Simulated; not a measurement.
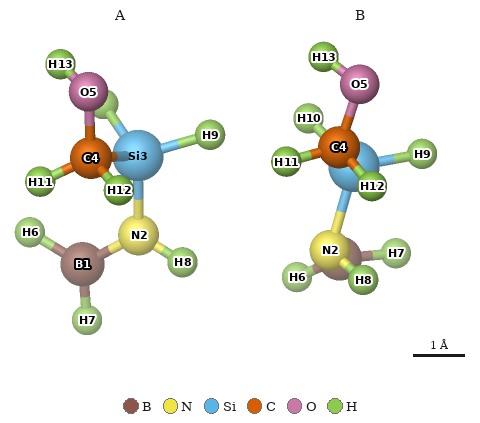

Two geometries of CH8BNOSi (coarse preliminary run), drawn at one scale. One is the start of a relaxation, the other its converged end. The picture is a ball-and-stick view, seen from a free direction.

Method: RKS PBE-D4/def2-SVP. Set-up: force threshold 0.03 eV/Å; at most 200 steps.

### Which one is relaxed?

Structure A is the relaxed one. The start comes from a force field. Over 29 accepted moves (31 points after the start) the energy falls by 1.611 eV. Largest force component: 3.2 eV/Å at the start, 0.012 eV/Å at the end. The line search rejected the trial steps at points 16, 29 of the run, counted from 0. The forces were under the threshold at step 25 (counted from 0), but the run went on from there. H7 moves most after the best rigid fit: 1.94 Å. By element the largest moves are H 1.94 Å, N 1.10 Å, O 0.64 Å, Si 0.52 Å, B 0.51 Å, C 0.31 Å. Among the contacts that change: Si3–H9 1.420 → 1.503 Å, C4–O5 1.362 → 1.428 Å, B1–N2 1.474 → 1.408 Å, C4–H12 1.151 → 1.111 Å. Among the angles between lasting bonds that change: B1–N2–Si3 106.8° → 124.9°, Si3–N2–H8 105.2° → 117.2°, B1–N2–H8 109.0° → 117.8°. Cost: 46 s on 4 threads of Arm Neoverse V1, with other jobs on the host.
